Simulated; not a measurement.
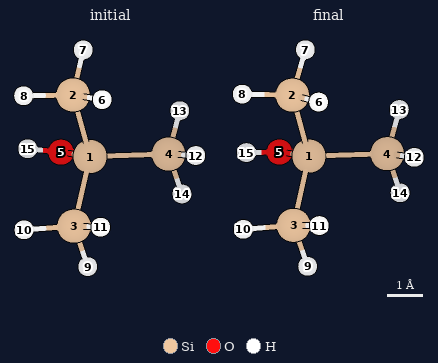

The structure of Si4H10O before (left) and after (right) a relaxation, at one scale.

The picture is a ball-and-stick view, seen from a free direction.

Level of theory: RKS PBE0-D4/def2-TZVP.

Input file:
```yaml
crystal:
  periodic: [false, false, false]
  atoms:
    - {symbol: Si, position_ang: [-0.543052, -0.124519, 0.320771]}
    - {symbol: Si, position_ang: [1.242393, -0.631734, 1.759091]}
    - {symbol: Si, position_ang: [-2.202151, 0.995369, 1.546403]}
    - {symbol: Si, position_ang: [-1.427301, -2.117484, -0.529803]}
    - {symbol: O, position_ang: [-0.033771, 0.773127, -0.998839]}
    - {symbol: H, position_ang: [0.729947, -1.495875, 2.858166]}
    - {symbol: H, position_ang: [2.315843, -1.362255, 1.031984]}
    - {symbol: H, position_ang: [1.818332, 0.605714, 2.351024]}
    - {symbol: H, position_ang: [-3.409949, 1.249246, 0.714912]}
    - {symbol: H, position_ang: [-1.692801, 2.297763, 2.057013]}
    - {symbol: H, position_ang: [-2.588024, 0.146164, 2.706996]}
    - {symbol: H, position_ang: [-1.833888, -2.976874, 0.614860]}
    - {symbol: H, position_ang: [-0.408736, -2.844003, -1.337146]}
    - {symbol: H, position_ang: [-2.617503, -1.861439, -1.385366]}
    - {symbol: H, position_ang: [0.463211, 1.582481, -0.794794]}
basis:
  gaussian: {orbitals: def2-TZVP}
hamiltonian: {xc: pbe0, dispersion: d4}
relax: {f_tol: 0.005, max_steps: 200}
```

Launched with:
```bash
dft run in.yaml --threads 4 --pin off --events-out ev --progress --plain --max-ram 63488MiB --backend cuda --devices 0, --max-vram 37GiB
```

Describe what moved and what it gained.

The atom that moves furthest after the best rigid fit is H7 (0.12 Å). Largest moves by element: H 0.12 Å, Si 0.03 Å, O 0.02 Å. Some distances before and after: O5–H15 0.971 → 0.959 Å, Si1–O5 1.675 → 1.666 Å. After 9 accepted moves (11 points after the start) the energy has fallen by 0.009 eV. The largest force component goes from 0.51 to 0.0023 eV/Å. The line search rejected the trial steps at points 4, 8 of the run, counted from 0. The forces were under the threshold at step 5 (counted from 0), but the run went on from there.

Run time: the PBE0-D4/def2-TZVP relaxation behind this (15 atoms in its input) took 10 s of wall time on one NVIDIA H100 GPU, with 4 threads of AMD EPYC 7R13. The host and GPU were shared, and the program was a development build.
